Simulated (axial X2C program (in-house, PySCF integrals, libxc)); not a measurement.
Relativistic diatomic calculation, with input and output: MoCl⁺

MoCl⁺, single determinant with Ω = 2. Computed at this level: HF, two-component X2C with atomic mean-field Coulomb and Gaunt terms, Mo dyall-cv3z, Cl dyall-av3z (cores contracted) (axial X2C program (in-house, PySCF integrals, libxc)).

## Input file
```
{"zs": [42, 17], "q": 1, "bas": ["dyall-cv3z", "dyall-av3z"], "levels": ["PBE0", "HF", "TPSSh"], "cc": true, "r0": 2.37, "thr": -1.0, "nmax": 90, "npts": 10, "nst": 2, "ntry": 6}
```

The line is the task of a batch: nuclear charges, charge, bases, the levels to run, a first guess of the distance and further settings. This report covers HF with spin-orbit coupling. The log is that of the reference distance 2.222 Å.

Launched within a batch (the task file carries these settings):
```bash
python <driver script> task.json out
```

## Log
```
two-component X2C + atomic mean field  HF
basis functions 216  fitting functions 990  grid points 5078
iter        total energy     max residual
   1      -4505.244110985     3.89e-01
   2      -4505.274696788     1.13e-02
   3      -4505.277105658     3.66e-02
   4      -4505.277630497     4.48e-03
   5      -4505.277673350     1.43e-03
   6      -4505.277681814     9.46e-04
   7      -4505.277683732     1.42e-04
   8      -4505.277684116     1.02e-04
   9      -4505.277684258     1.04e-04
  10      -4505.277684310     2.33e-05
  11      -4505.277684327     1.47e-05
  12      -4505.277684334     1.75e-05
  13      -4505.277684337     7.39e-06
  14      -4505.277684339     5.12e-06
  15      -4505.277684340     4.59e-06
  16      -4505.277684340     2.18e-06
converged
one-electron -6540.90801158  Coulomb 2017.77356417  exact exchange -150.21053737  xc functional 0.00000000  nuclear repulsion 170.04164203  atomic mean-field constant -1.97434160
correlated 12  virtual 292  natural virtual 90  E(MP2) -0.276638235  MP2 remainder -0.010571477
iter   CCSD correlation   residual
   1     -0.279503986   1.02e-01
   2     -0.285246442   4.51e-02
   3     -0.287748185   2.05e-02
   4     -0.287923229   8.27e-03
   5     -0.288007833   2.44e-03
   6     -0.288016925   8.47e-04
   7     -0.288014486   3.03e-04
   8     -0.288017050   1.45e-04
   9     -0.288014672   8.39e-05
  10     -0.288015133   4.84e-05
  11     -0.288014636   2.47e-05
  12     -0.288014931   1.30e-05
  13     -0.288014910   6.67e-06
  14     -0.288014903   2.98e-06
(T) -0.01258964851414168  T1 0.0284  D1 0.0495  max T2 0.038
```

## The points of the curve

```tsv
R (Å)	E (hartree)	dipole (D; origin at the first atom, positive when the second is positive)	highest filled (eV)	lowest empty (eV)
2.089	−4505.263002	−2.96	−16.05	−6.58
2.155	−4505.272713	−3.32	−16.16	−6.64
2.222	−4505.277684	−3.66	−16.21	−6.71
2.300	−4505.278870	−4.04	−16.20	−6.79
2.377	−4505.276351	−4.39	−16.14	−6.88
```

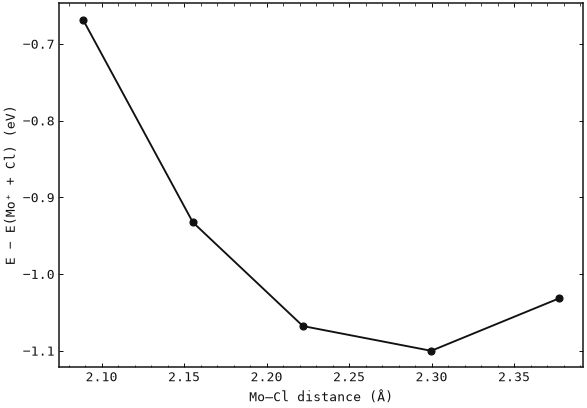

Figure 1. Energy at 5 bond lengths, for one set of occupations held fixed; the line joins the points. A polynomial of degree 3 through 5 points gives rₑ = 2.282 Å, ωₑ = 433.1 cm⁻¹ and Bₑ = 0.1256 cm⁻¹. The minimum lies 1.10 eV below Mo⁺ + Cl, each computed as one determinant at the same level.

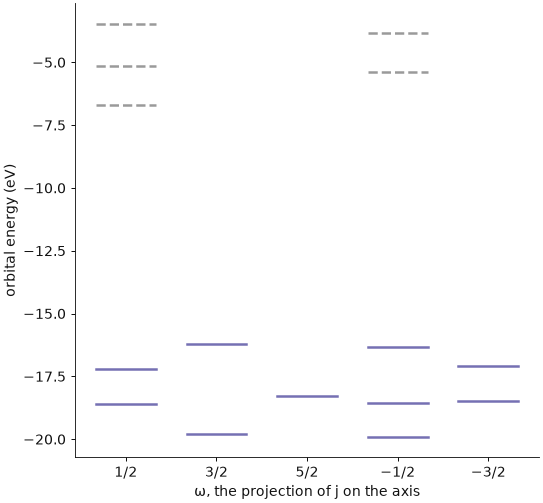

Figure 2. Orbital energies near the frontier at 2.22 Å, filled (solid) and empty (dashed). The highest filled spinor (3/2; 63 % Cl p, 25 % Mo d) lies at −16.21 eV, the lowest empty one (1/2; 59 % Mo s, 22 % Mo d) at −6.71 eV.

## Key numbers

- outcome: converged
- bond length rₑ: 2.282 Å
- ωₑ: 433.1 cm⁻¹
- energy at the minimum: −4505.27897 hartree
- depth below the fragments: 1.10 eV
- hardware: 1 thread of INTEL XEON PLATINUM @ 2.10GHz (Emerald Rapids), 24 GiB of memory available, shared host
- wall time: 5.9 s
- peak memory: 0.78 GiB

## Notes

Hartree–Fock lacks correlation, so it usually binds too weakly. Caveats: 5 of the 10 points asked for were kept.
